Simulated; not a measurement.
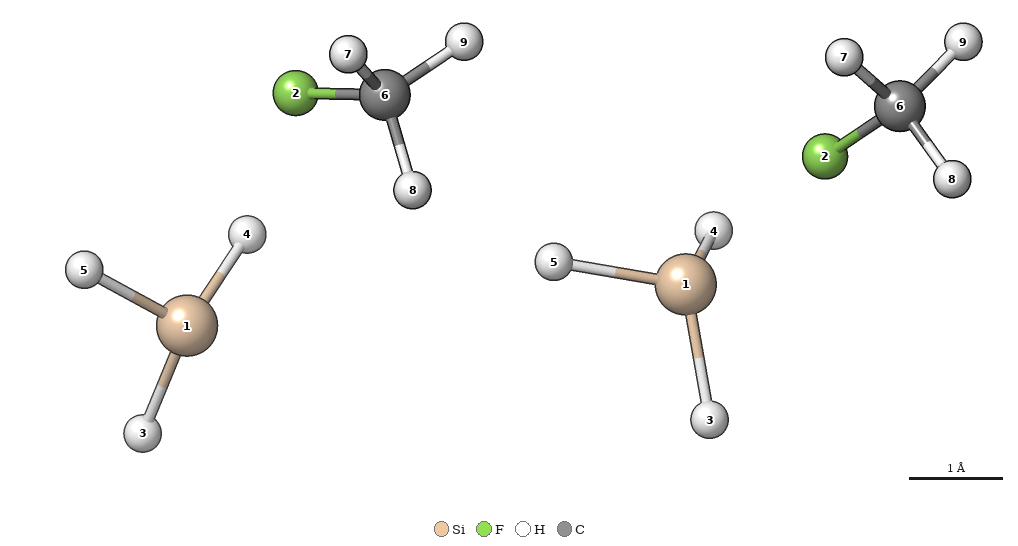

Two geometries of CH6FSi (multiplicity 2), drawn at one scale. One is the start of a relaxation, the other its converged end. A ball-and-stick model, seen from a free direction.

The calculation used UHF/def2-SVP. Settings: collinear spin; force threshold 0.03 eV/Å; at most 50 steps.

**Which geometry has the lower energy?**

The left one is the relaxed one. The run was meant to prepare an end point of a later path (reaction) calculation, from a guessed geometry; whether the relaxed structure still is that end point isn't judged here. The largest move after the best rigid fit is that of H3, 0.97 Å. Largest moves by element: H 0.97 Å, F 0.72 Å, Si 0.46 Å, C 0.15 Å. Some distances before and after: F2–C6 1.349 → 1.359 Å. Among the angles between lasting bonds that change: H4–Si1–H5 109.4° → 111.8°. Over 20 accepted moves (21 points after the start) the energy falls by 24.7 kJ/mol. The largest force component goes from 0.64 to 0.023 eV/Å. The line search rejected the trial step at point 4 of the run, counted from 0. The forces were under the threshold at step 7 (counted from 0), but the run went on from there. The run took 13 s on 2 threads of AMD EPYC 7R43 64-Core Processor (Zen 3), with other jobs on the host, peak memory 0.15 GiB.

Limits of the set-up: the start holds two separate molecules, 2.8 Å apart at their closest, whose relative position is a soft coordinate and is computed without a dispersion correction; Hartree-Fock leaves out electron correlation.
